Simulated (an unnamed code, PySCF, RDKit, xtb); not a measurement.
**Solving Ge2NH4Cl, step by step**

Given the formula Ge2NH4Cl and nothing else, which arrangement of the atoms is the most stable in the gas at 298.15 K, and what are its properties?

The funnel: GFN2-xTB relaxations, single points with a density functional, relaxations at PBE-D3(BJ)/def2-SVP, harmonic vibrations, and a last energy at a higher level. All values are calculated.

7 further runs of the same task are left out: 7 set aside as unsound or not needed.

## 1. Possible bonding patterns

All bonding patterns within simple valence rules are listed by program: one Lewis structure each, at most two rings and one unusual centre or charged pair. O–O, O–halogen and N–halogen bonds and N–N–N chains are not drawn. That gives 26 candidates.

c089 [Cl][Ge-]1[NH2+][GeH2]1; c101 [Cl]/[Ge-]=[NH+]/[GeH3]; c111 [Cl][Ge@@H]1[NH2+][GeH-]1; c120 [NH2]/[GeH]=[GeH]\[Cl]; c130 [NH3+]/[Ge-]=[GeH]\[Cl]; c133 [Cl]/[Ge-]=[NH+]\[GeH3]; c160 [Cl][GeH2][N]=[GeH2]; c181 [NH]=[Ge@H-]([Cl])[GeH2+]; c202 [NH3+][Ge-]([Cl])#[GeH]; c239 [Cl]/[GeH]=[N]\[GeH3]; c369 [NH3+][GeH-]#[Ge][Cl]; c452 [NH2]/[GeH]=[GeH]/[Cl]; c453 [NH2][GeH2][Ge][Cl]; c484 [NH2][Ge@H]([Cl])[GeH] (triplet); c487 [NH]=[GeH][GeH2][Cl]; c512 [NH]=[Ge]([Cl])[GeH3]; c642 [NH2][Ge@H]([Cl])[GeH]; c715 [NH2+]=[Ge-][GeH2][Cl]; c755 [Cl][GeH2][NH+]=[GeH-]; c771 [NH2][Ge]([Cl])=[GeH2]; c844 [NH2][GeH2][Ge][Cl] (triplet); c852 [Cl]/[GeH]=[NH+]/[GeH2-]; c963 [Cl]/[GeH]=[N]/[GeH3]; c982 [NH3+]/[Ge-]=[GeH]/[Cl]; c988 [Cl][Ge@@H]1[NH][GeH2]1; c997 [Cl]/[GeH]=[NH+]\[GeH2-].

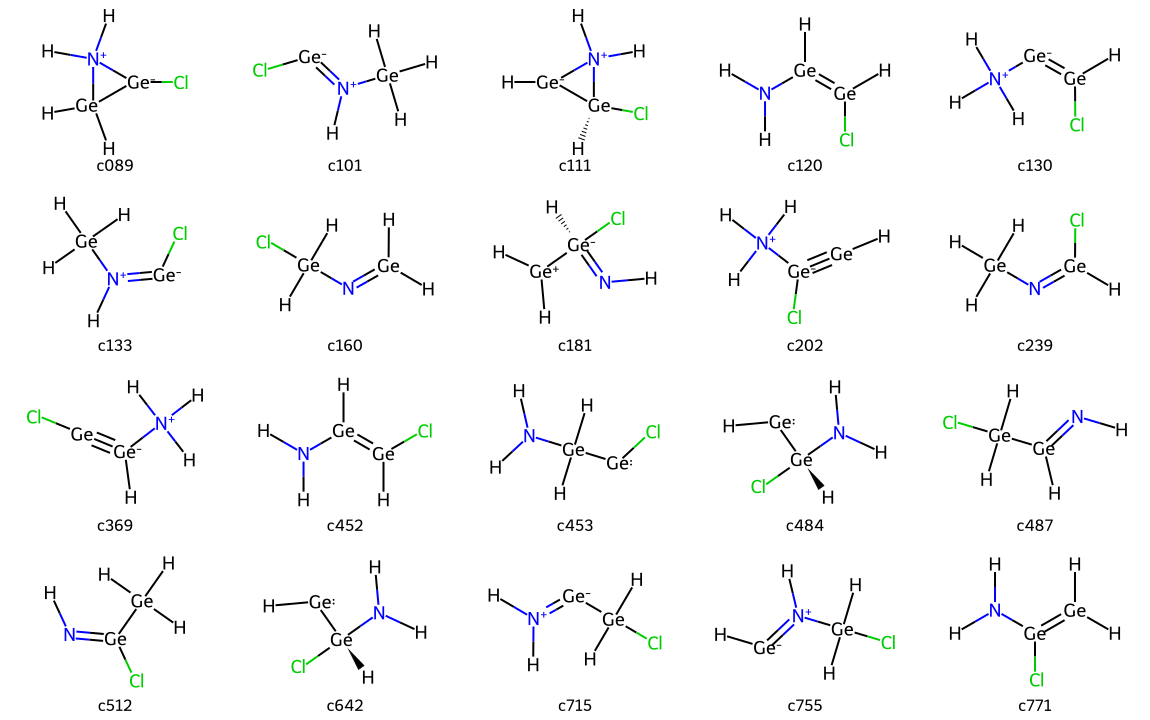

Structural formulas of the candidates (the first 20).

Candidates are built by distance geometry, with a force field where one applies, in up to four conformers (letters a to d). 11 starts with atoms placed at random are added, to find patterns that the rules miss.

## 2. Cheap relaxation of all starts

All 59 starts are relaxed the same way. One of them, c452a (enumerated, embedded by distance geometry), in full:

Contents of start.xyz:

```xyz
8
c452a
Cl     4.185555     0.708992    -0.918164
Ge     0.363020     0.226452    -2.280255
Ge     2.313124    -0.286095    -1.262416
N     -1.172486    -0.677933    -2.552040
H     -1.615697    -0.452622    -3.492876
H     -1.667165    -1.346163    -1.978108
H      0.074672     1.762071    -1.957513
H      1.925300    -1.287657    -0.002011
```

On the command line:

```sh
xtb start.xyz --gfn 2 --opt
```

Log (excerpt; [...] marks lines left out):

```text
* xtb version 6.7.1
[...]
          :  # basis functions                  38          :
[...]
          :  # electrons                        24          :
[...]
          :  Hamiltonian                  GFN2-xTB          :
[...]
          :  net charge                          0          :
          :  unpaired electrons                  0          :
[...]
   *** convergence criteria satisfied after 26 iterations ***
[...]
   *** GEOMETRY OPTIMIZATION CONVERGED AFTER 29 ITERATIONS ***
[...]
   *** convergence criteria satisfied after 3 iterations ***
[...]
         ::                     SUMMARY                     ::
         :::::::::::::::::::::::::::::::::::::::::::::::::::::
         :: total energy             -13.446777329719 Eh    ::
         :: gradient norm              0.000241633345 Eh/a0 ::
         :: HOMO-LUMO gap              2.902550726156 eV    ::
         ::.................................................::
         :: SCC energy               -13.497379780289 Eh    ::
         :: -> isotropic ES           -0.010085985916 Eh    ::
         :: -> anisotropic ES          0.001308493852 Eh    ::
         :: -> anisotropic XC          0.001175179817 Eh    ::
         :: -> dispersion             -0.006656758244 Eh    ::
         :: repulsion energy           0.050602450570 Eh    ::
         :: add. restraining           0.000000000000 Eh    ::
         :: total charge              -0.000000000000 e     ::
         :::::::::::::::::::::::::::::::::::::::::::::::::::::
[...]
        12        2.0000           -0.3785241             -10.3002 (HOMO)
        13                         -0.2718573              -7.3976 (LUMO)
[...]
          | TOTAL ENERGY              -13.446777329719 Eh   |
          | GRADIENT NORM               0.000241633345 Eh/α |
          | HOMO-LUMO GAP               2.902550726156 eV   |
           -------------------------------------------------
[...]
```

## 3. The minima found

59 of the 59 relaxations converged; 17 ended on a minimum already found. 42 distinct structures remain, the lowest 22 here:

```
label   start                     SMILES after     spin  energy (kcal/mol)           note
 c659  random          [NH2]1[GeH][Cl][GeH]1 ‡  singlet                0.0               
c133a   drawn             [Cl][Ge][NH][GeH3] ‡  singlet                3.4               
c101a   drawn             [Cl][Ge][NH][GeH3] ‡  singlet                4.1               
c453b   drawn          [Cl][Ge]1[NH2][GeH2]1 ‡  singlet                6.0  bonds changed
c771a   drawn          [NH2][Ge]([Cl])[GeH2] ‡  singlet                9.4               
c120b   drawn            [NH2][GeH][GeH][Cl] ‡  singlet               10.2               
c111a   drawn            [NH2][GeH][GeH][Cl] ‡  singlet               10.6  bonds changed
 c984  random            [NH2][GeH][GeH][Cl] ‡  singlet               11.7               
 c079  random     [H][H].[NH]1[Ge][Cl][GeH]1 ‡  singlet               12.1     fell apart
c452a   drawn            [NH2][GeH][GeH][Cl] ‡  singlet               12.2               
 c989  random     [H][H].[NH]1[Ge][Cl][GeH]1 ‡  singlet               12.3     fell apart
 c739  random       [Cl][Ge][NH][GeH].[H][H] ‡  singlet               12.5     fell apart
c715c   drawn            [NH2][Ge][GeH2][Cl] ‡  singlet               14.1               
c715b   drawn            [NH2][Ge][GeH2][Cl] ‡  singlet               15.1               
 c180  random  [H].[H][H].[NH]1[Ge][Cl][Ge]1 ‡  singlet               15.2      H-bridged
c715a   drawn            [NH2][Ge][GeH2][Cl] ‡  singlet               15.2               
c997a   drawn            [Cl][GeH2][NH][GeH] ‡  singlet               18.6  bonds changed
c755c   drawn            [Cl][GeH2][NH][GeH] ‡  singlet               18.6               
 c774  random            [Cl][GeH2][NH][GeH] ‡  singlet               19.0               
c755b   drawn            [Cl][GeH2][NH][GeH] ‡  singlet               19.3               
c755a   drawn            [Cl][GeH2][NH][GeH] ‡  singlet               19.3               
c453a   drawn              [NH2][GeH2][Ge][Cl]  singlet               22.3
```

‡ marks the bonded skeleton alone, with all bonds drawn single: no Lewis structure was assigned that passes a check against the bond lengths.

GFN2-xTB has no spin polarisation, so it can't rank spin states and is rough for open shells.

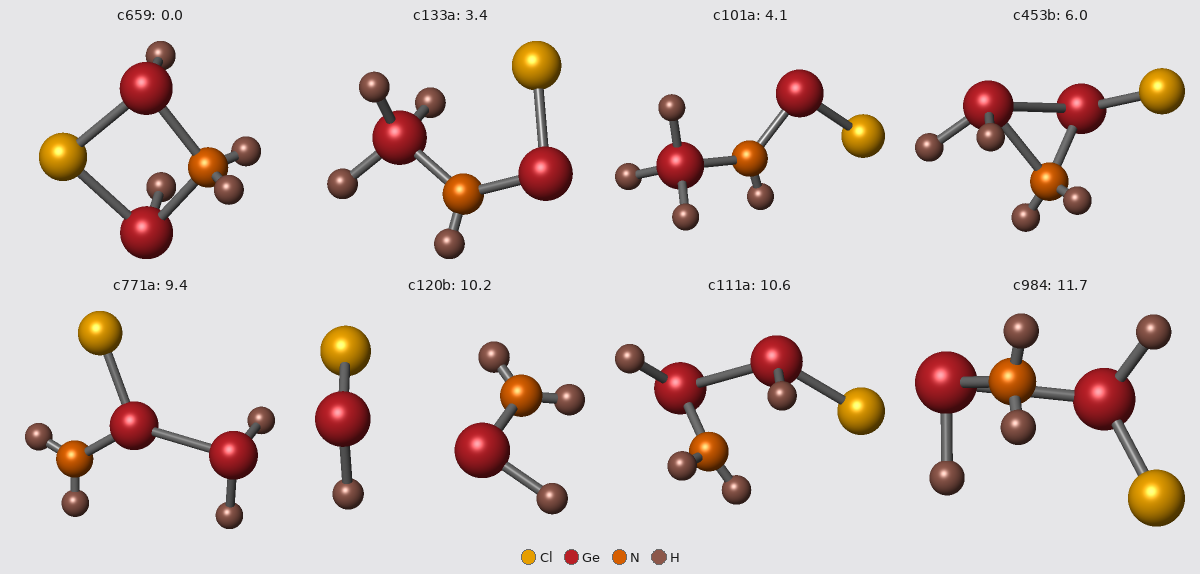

The 8 lowest minima that did not fall apart, with their GFN2-xTB energies in kcal/mol.

## 4. Second filter: single points

A choice of the minima (the low ones first, few conformers of a pattern, up to a cap) and the lowest that fell apart get a single point at r2SCAN-D4/def2-SVP on the tight-binding geometry, and one at HF/STO-3G for comparison. The lowest singlets are also tried as triplets at the same geometry (label ending in t). Within 40 kcal/mol but not screened, among others: c715a, c774, c755b, c755a, c202a, c642a. The first, c659:

Contents of input.yaml:

```yaml
crystal:
  periodic: [false, false, false]
  atoms:
    - {symbol: Cl, position_ang: [-1.577989, -1.357353, 0.322504]}
    - {symbol: Ge, position_ang: [0.642971, -1.225607, 1.129961]}
    - {symbol: Ge, position_ang: [-0.777307, -0.961745, -1.867988]}
    - {symbol: N, position_ang: [1.083661, -1.062993, -0.909520]}
    - {symbol: H, position_ang: [1.627536, -0.229530, -1.101947]}
    - {symbol: H, position_ang: [0.528875, 0.397456, 1.162633]}
    - {symbol: H, position_ang: [-0.760093, 0.638358, -1.567121]}
    - {symbol: H, position_ang: [1.632534, -1.854585, -1.234013]}
basis:
  gaussian: {orbitals: def2-SVP}
total_charge: 0
hamiltonian: {xc: r2scan, dispersion: d4}
scf: {lower_state_search: off}
output: {orbitals: {seedname: orbitals}}
```

On the command line:

```sh
dft run input.yaml --threads 2 --pin off --max-ram 4350MiB --events-out events.jsonl --progress --plain --runs-dir runs
```

Log (excerpt; [...] marks lines left out):

```text
Warning: RAYON_NUM_THREADS=2 ignored (pool sized by the plan → 2); use --threads N
Functional definition: r2SCAN
  name "r2SCAN"
[...]
1301 factors; their error is unknown
[...]
mean field -127094.21370063 eV, -4670.6262059461 hartree, gradient 3.1e-6 eV, S^2 0.000000; 0 other end points of the search recorded, 0 dependent functions left out
reference -127094.21371021 eV, -4670.6262062979 hartree; 46, 46 occupied and 70, 70 virtual orbitals, 1301 factors
Total energy: -127094.26957079 eV, -4670.6282591364 hartree
Checks for a lower state left out: stability, starts, cluster_reference, orbital_swaps, neighbouring_geometries, increment
```

Wall time 2.8 s (2 threads of Arm Neoverse V2, shared host).

Relative energies in kcal/mol, each column from its lowest structure that stays in one piece:

```
 label                        SMILES     spin  GFN2-xTB  HF/STO-3G  r2SCAN-D4/def2-SVP
 c133a          [Cl][Ge][NH][GeH3] ‡  singlet       3.4        0.0                 0.0
 c101a          [Cl][Ge][NH][GeH3] ‡  singlet       4.1        1.0                 0.7
 c715c         [NH2][Ge][GeH2][Cl] ‡  singlet      14.1       22.9                 7.2
 c453b       [Cl][Ge]1[NH2][GeH2]1 ‡  singlet       6.0       43.7                 9.4
 c715b         [NH2][Ge][GeH2][Cl] ‡  singlet      15.1       27.3                10.6
  c659       [NH2]1[GeH][Cl][GeH]1 ‡  singlet       0.0       43.2                12.8
 c755c         [Cl][GeH2][NH][GeH] ‡  singlet      18.6       23.4                13.9
 c997a         [Cl][GeH2][NH][GeH] ‡  singlet      18.6       23.4                13.9
 c130a          [NH3][GeH][Ge][Cl] ‡  singlet      29.9       80.2                17.1
 c771a       [NH2][Ge]([Cl])[GeH2] ‡  singlet       9.4       69.7                18.1
 c111a         [NH2][GeH][GeH][Cl] ‡  singlet      10.6       61.9                18.9
  c984         [NH2][GeH][GeH][Cl] ‡  singlet      11.7       63.9                20.6
 c453a           [NH2][GeH2][Ge][Cl]  singlet      22.3       42.0                22.8
 c453c           [NH2][GeH2][Ge][Cl]  singlet      22.4       41.6                23.6
 c120b         [NH2][GeH][GeH][Cl] ‡  singlet      10.2       73.0                24.7
 c452a         [NH2][GeH][GeH][Cl] ‡  singlet      12.2       95.1                34.4
  c079  [H][H].[NH]1[Ge][Cl][GeH]1 ‡  singlet      12.1       75.6                34.6
c715ct         [NH2][Ge][GeH2][Cl] ‡  triplet         –          –                62.9
c133at          [Cl][Ge][NH][GeH3] ‡  triplet         –          –                72.8
```

‡ marks the bonded skeleton alone, with all bonds drawn single: no Lewis structure was assigned that passes a check against the bond lengths.

Measured from c133a, GFN2-xTB misplaces c452a by 26 kcal/mol against r2SCAN-D4/def2-SVP, so minima dropped on its energies alone could hide the lowest isomer.

## 5. Refinement at PBE-D3(BJ)/def2-SVP

6 candidates are relaxed at PBE-D3(BJ)/def2-SVP (chosen among the lowest in one piece). The first, c133a:

Contents of input.yaml:

```yaml
crystal:
  periodic: [false, false, false]
  atoms:
    - {symbol: Cl, position_ang: [-1.241225, 0.707840, -0.167592]}
    - {symbol: Ge, position_ang: [-1.757787, -0.661486, -1.750500]}
    - {symbol: Ge, position_ang: [1.489252, 0.037219, -1.789829]}
    - {symbol: N, position_ang: [-0.048513, -0.778071, -2.381455]}
    - {symbol: H, position_ang: [0.100617, -1.376719, -3.181865]}
    - {symbol: H, position_ang: [2.573924, -0.440455, -2.711047]}
    - {symbol: H, position_ang: [1.344854, 1.520581, -1.884006]}
    - {symbol: H, position_ang: [1.777657, -0.388751, -0.387951]}
basis:
  gaussian: {orbitals: def2-SVP}
magnetization: {spin_polarized: false, initial_magnetization: 0}
hamiltonian: {xc: pbe, dispersion: d3bj}
scf: {lower_state_search: off}
relax: {f_tol: 0.003}
```

On the command line:

```sh
dft run input.yaml --threads 2 --pin off --max-ram 4350MiB --events-out events.jsonl --progress --plain --runs-dir runs
```

Log (excerpt; [...] marks lines left out):

```text
Warning: RAYON_NUM_THREADS=2 ignored (pool sized by the plan → 2); use --threads N
[...]
Functional definition: PBE
  name "PBE"
[...]
1301 factors; their error is unknown
[...]
mean field -127072.38465078 eV, -4669.8240031603 hartree, gradient 1.1e-6 eV, S^2 0.000000; 0 other end points of the search recorded, 0 dependent functions left out
[...]
reference -127072.38468664 eV, -4669.8240044780 hartree; 46, 46 occupied and 70, 70 virtual orbitals, 1301 factors
[...]
Atom 4 at     0.076141    -1.402606    -3.210479 Å, force     0.000004     0.000271    -0.000318 eV/Å
Atom 5 at     2.624884    -0.465944    -2.754280 Å, force    -0.000070     0.000078     0.000420 eV/Å
Atom 6 at     1.378949     1.578721    -1.893505 Å, force     0.000196     0.000271    -0.000269 eV/Å
Atom 7 at     1.824546    -0.394787    -0.340070 Å, force     0.000389     0.000167    -0.000061 eV/Å
Dipole moment:     0.164074    -0.290138    -0.414702 e Å
Checks for a lower state left out: stability, starts, cluster_reference, orbital_swaps, neighbouring_geometries, increment
```

It took 9.9 s on 2 threads of Arm Neoverse V2, shared host.

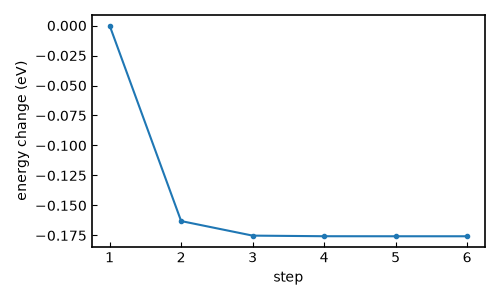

Energy along the run, all evaluated steps.

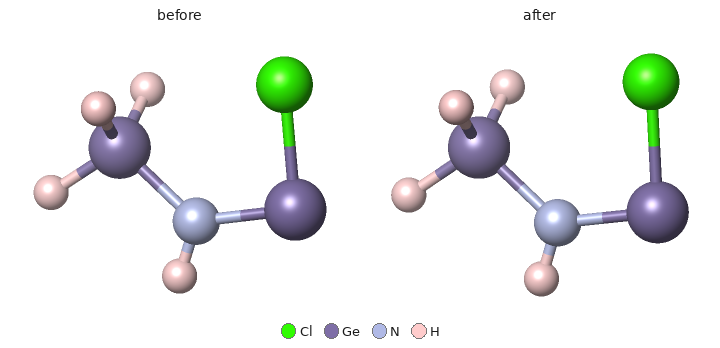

Before and after, at one scale.

After the run. Bond lengths: Cl1–Ge2 2.248 Å, Ge2–N4 1.841 Å, Ge3–N4 1.883 Å, N4–H5 1.029 Å, Ge3–H6 1.554 Å, Ge3–H7 1.546 Å, Ge3–H8 1.546 Å. Angles: Cl1–Ge2–N4 95.5°, Ge2–N4–Ge3 130.8°, Ge2–N4–H5 115.2°, Ge3–N4–H5 114.0°, N4–Ge3–H6 104.7°, N4–Ge3–H7 110.1°, N4–Ge3–H8 110.1°, H6–Ge3–H7 110.3°, H6–Ge3–H8 110.3°, H7–Ge3–H8 111.1°.

## 6. Ranking at PBE-D3(BJ)/def2-SVP

```
label     spin  r2SCAN-D4/def2-SVP (kcal/mol)  PBE-D3(BJ)/def2-SVP, relaxed (kcal/mol)   time
c133a  singlet                            0.0                                      0.0  9.9 s
c101a  singlet                            0.7                                      0.9   13 s
c453b  singlet                            9.4                                      1.4   18 s
c715c  singlet                            7.2                                      3.5   14 s
c715b  singlet                           10.6                                      7.3   29 s
 c659  singlet                           12.8                                      8.5   18 s
```

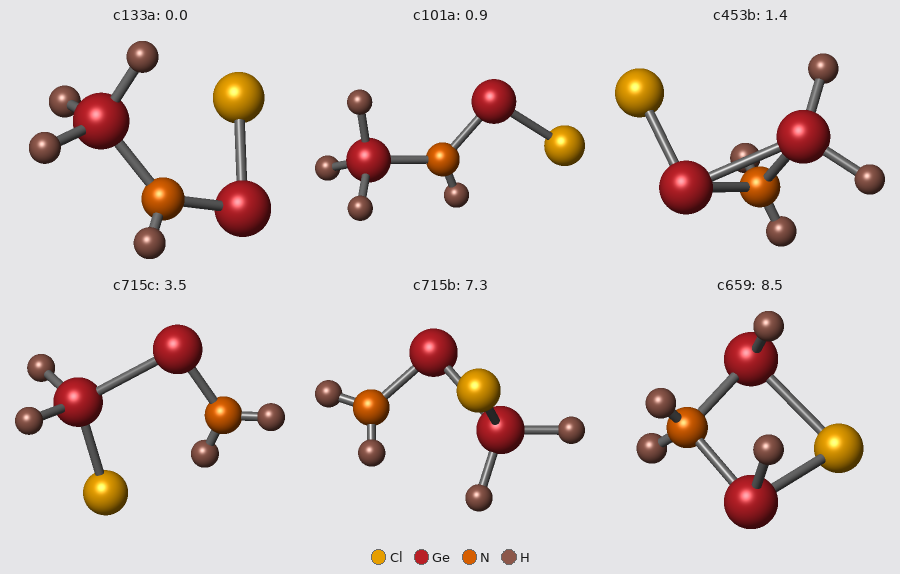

The relaxed structures, with energies at PBE-D3(BJ)/def2-SVP in kcal/mol.

## 7. Vibrations and thermal terms

The lowest few in one piece go on as finalists (c715b, c659 drop out). Harmonic vibrations at PBE-D3(BJ)/def2-SVP test each finalist and give the zero-point energy and the thermal terms. The first, c133a:

Contents of input.yaml:

```yaml
crystal:
  periodic: [false, false, false]
  atoms:
    - {symbol: Cl, position_ang: [-1.331127, 0.739131, -0.096054]}
    - {symbol: Ge, position_ang: [-1.789971, -0.686364, -1.773285]}
    - {symbol: Ge, position_ang: [1.516224, 0.042029, -1.790964]}
    - {symbol: N, position_ang: [-0.060866, -0.790022, -2.395608]}
    - {symbol: H, position_ang: [0.076141, -1.402606, -3.210479]}
    - {symbol: H, position_ang: [2.624884, -0.465944, -2.754280]}
    - {symbol: H, position_ang: [1.378949, 1.578721, -1.893505]}
    - {symbol: H, position_ang: [1.824546, -0.394787, -0.340070]}
basis:
  gaussian: {orbitals: def2-SVP}
scf: {lower_state_search: off}
phonons: {}
hamiltonian: {xc: pbe, dispersion: d3bj}
```

On the command line:

```sh
dft run input.yaml --threads 2 --pin off --max-ram 4350MiB --events-out events.jsonl --progress --plain --runs-dir runs
```

Log (excerpt; [...] marks lines left out):

```text
Warning: RAYON_NUM_THREADS=2 ignored (pool sized by the plan → 2); use --threads N
[... 2 set-up lines as earlier in the session ...]
[...]
1301 factors; their error is unknown
[...]
mean field -127072.56648396 eV, -4669.8306854063 hartree, gradient 1.4e-6 eV, S^2 0.000000; 0 other end points of the search recorded, 0 dependent functions left out
[...]
reference -127072.56652024 eV, -4669.8306867397 hartree; 46, 46 occupied and 70, 70 virtual orbitals, 1301 factors
[...]
Atom 6 at     1.378949     1.578721    -1.893505 Å, force     0.000185     0.000266    -0.000276 eV/Å
Atom 7 at     1.824546    -0.394787    -0.340070 Å, force     0.000380     0.000157    -0.000071 eV/Å
Dipole moment:     0.164075    -0.290139    -0.414704 e Å
Vibrations: 92.06 120.78 140.31 217.83 361.86 467.01 488.79 608.01 626.08 741.16 840.39 842.95 856.38 1099.82 2075.21 2106.70 2109.80 3465.69 cm⁻¹, zero-point energy 1.070034 eV
Checks for a lower state left out: stability, starts, cluster_reference, orbital_swaps, neighbouring_geometries, increment
```

It took 65 s on 2 threads of Arm Neoverse V2, shared host.

## 8. Thermal terms of the finalists

At 298.15 K and 1 atm, ideal gas, rigid rotor and harmonic oscillator:

```
label                   SMILES     spin  point group  lowest mode (cm⁻¹)  zero-point (kcal/mol)  G − E (kcal/mol)
c133a     [Cl][Ge][NH][GeH3] ‡  singlet           Cs                  92                   24.7               3.8
c101a     [Cl][Ge][NH][GeH3] ‡  singlet           Cs                  85                   24.5               3.3
c453b  [Cl][Ge]1[NH2][GeH2]1 ‡  singlet           C1                  89                   26.4               5.5
c715c    [NH2][Ge][GeH2][Cl] ‡  singlet           Cs                  65                   26.4               5.5
```

Chiral structures get −RT ln 2 for their mirror image.

‡ marks the bonded skeleton alone, with all bonds drawn single: no Lewis structure was assigned that passes a check against the bond lengths.

## 9. Last filter: a higher level

Each finalist gets a single point at CCSD(T)/def2-SVP + MP2/def2-TZVPP - MP2/def2-SVP.

c133a, CCSD(T)/def2-SVP:

input.yaml: that of step 7 with these lines changed.

```diff
@@ -1 +1,4 @@
+basis:
+  gaussian:
+    orbitals: def2-SVP
 crystal:
@@ -11,6 +14,4 @@
     - {symbol: H, position_ang: [1.824546, -0.394787, -0.340070]}
-basis:
-  gaussian: {orbitals: def2-SVP}
-scf: {lower_state_search: off}
-phonons: {}
-hamiltonian: {xc: pbe, dispersion: d3bj}
+correlation:
+  method: ccsd_t
+  frozen_orbitals: {"N": 1, H: 0, Ge: 9, Cl: 5}
```

On the command line:

```sh
dft run input.yaml --threads 2 --pin off --max-ram 4350MiB --events-out events.jsonl --progress --plain --runs-dir runs
```

Log (excerpt; [...] marks lines left out):

```text
Warning: RAYON_NUM_THREADS=2 ignored (pool sized by the plan → 2); use --threads N
Functional definition: HF
  name "HF"
[...]
1138 factors; integrals over basis functions are off by at most 1.3e-3 eV
[...]
mean field -126978.19233010 eV, -4666.3624992211 hartree, gradient 2.9e-6 eV, S^2 0.000000; 0 other end points of the search recorded, 0 dependent functions left out
24 core orbitals not correlated: weight in the atoms' cores, before any rotation towards them, 1.000 or more for the frozen orbitals, at most 0.000 for the correlated occupied ones
reference -126978.19233010 eV, -4666.3624992211 hartree; 22, 22 occupied and 70, 70 virtual orbitals, 1138 factors
second order -20.31680729 eV of doubles, -0.00000000 eV of singles
cycle   1  -20.20917810 eV  change    1.1e-1 eV  update   1.2e-1
[...]
cycle  10  -20.99639714 eV  change    2.2e-5 eV  update   2.2e-5
perturbative correction -0.64705295 eV, -0.0237787572 hartree
Total energy: -126999.83578019 eV, -4667.1578813414 hartree
```

It took 20 s on 2 threads of Arm Neoverse V2, shared host.

## 10. c133a at MP2/def2-TZVPP

Contents of input.yaml:

```yaml
basis:
  gaussian:
    orbitals: def2-TZVPP
crystal:
  periodic: [false, false, false]
  atoms:
    - symbol: Cl
      position_ang: [-1.331127, 0.739131, -0.096054]
    - symbol: Ge
      position_ang: [-1.789971, -0.686364, -1.773285]
    - symbol: Ge
      position_ang: [1.516224, 0.042029, -1.790964]
    - symbol: N
      position_ang: [-0.060866, -0.790022, -2.395608]
    - symbol: H
      position_ang: [0.076141, -1.402606, -3.210479]
    - symbol: H
      position_ang: [2.624884, -0.465944, -2.754280]
    - symbol: H
      position_ang: [1.378949, 1.578721, -1.893505]
    - symbol: H
      position_ang: [1.824546, -0.394787, -0.340070]
magnetization:
  spin_polarized: false
correlation:
  method: mp2
  frozen_orbitals: {"N": 1, H: 0, Ge: 9, Cl: 5}
```

On the command line:

```sh
dft run input.yaml --threads 2 --pin off --max-ram 4350MiB --events-out events.jsonl --progress --plain --runs-dir runs
```

Log (excerpt; [...] marks lines left out):

```text
Warning: RAYON_NUM_THREADS=2 ignored (pool sized by the plan → 2); use --threads N
[... 2 set-up lines as earlier in the session ...]
[...]
1390 factors; integrals over basis functions are off by at most 9.7e-4 eV
[...]
mean field -126998.74712023 eV, -4667.1178738260 hartree, gradient 3.0e-6 eV, S^2 0.000000; 0 other end points of the search recorded, 0 dependent functions left out
24 core orbitals not correlated: weight in the atoms' cores, before any rotation towards them, 1.000 or more for the frozen orbitals, at most 0.000 for the correlated occupied ones
reference -126998.74712023 eV, -4667.1178738260 hartree; 22, 22 occupied and 179, 179 virtual orbitals, 1390 factors
second order -24.32912725 eV of doubles, -0.00000000 eV of singles
Total energy: -127023.07624749 eV, -4668.0119527617 hartree
```

Wall time 8.7 s (2 threads of Arm Neoverse V2, shared host).

[end of part 1 of 2]
